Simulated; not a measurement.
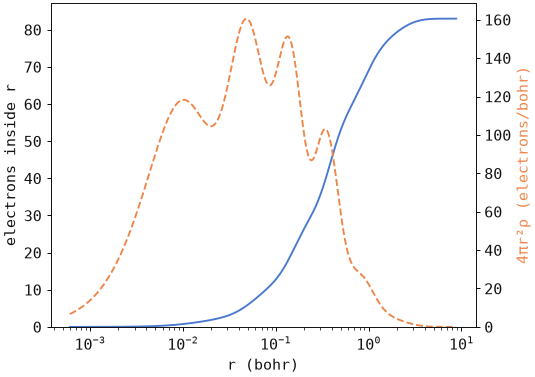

System: the polonium ion Po⁺, configuration [Xe] 4f14 5d10 6s2 6p3 (high spin). Theory: scalar-relativistic Kohn-Sham, BLYP, spin-polarised, spherical densities, point nucleus (computed with the in-house radial solver).

The plot shows the number of electrons inside radius r (solid) and the radial density 4πr²ρ (dashed).

Question: Describe it and give its main numbers.

Answer: The count levels off at 83 electrons. Half of them lie within 0.359 bohr, 90 % within 1.34 bohr and 99 % within 3.19 bohr. The radial density has minima at 0.0199, 0.0854 and 0.242 bohr, where the count stands at 1.9, 11.0 and 30.1; these part the shells that the density resolves.

The run behind this needed 0.31 s of wall time on one thread (processor not recorded).
